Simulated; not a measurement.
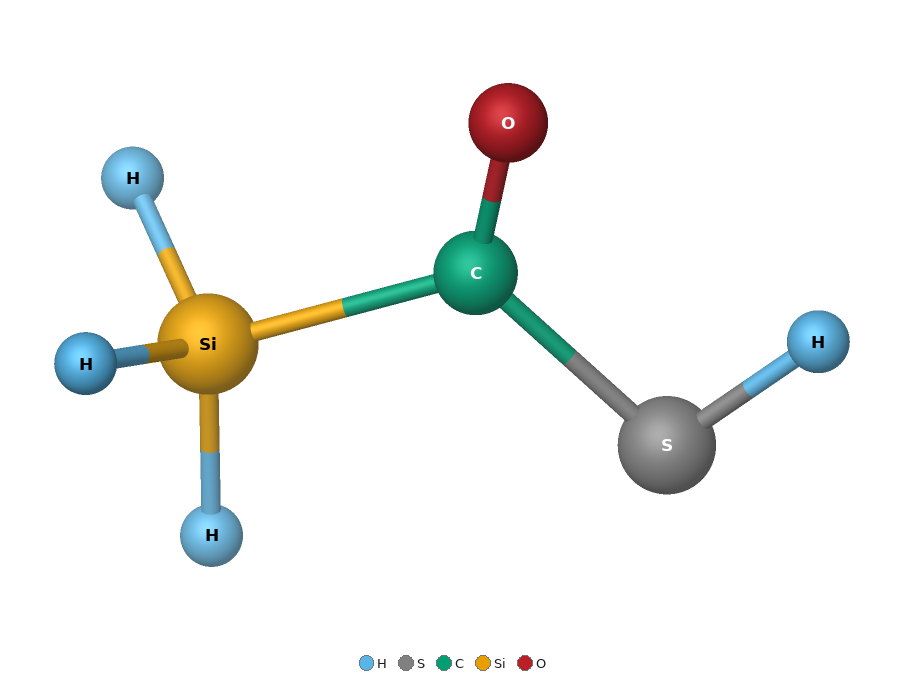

The picture shows a molecular structure as a ball-and-stick model.

The geometry was computed by an optimisation with PBE0-D4/def2-TZVP.

What does the picture show?

Formula CH₄OSSi. The point group is Cs. Coordination: 1 S bent; 1 C trigonal planar; 1 Si tetrahedral.

Cost: the PBE0-D4/def2-TZVP run behind this (8 atoms in its input) took 24 s of wall time on 4 threads of Arm Neoverse V1. The host was shared, so the time is rough. The program was a development build.
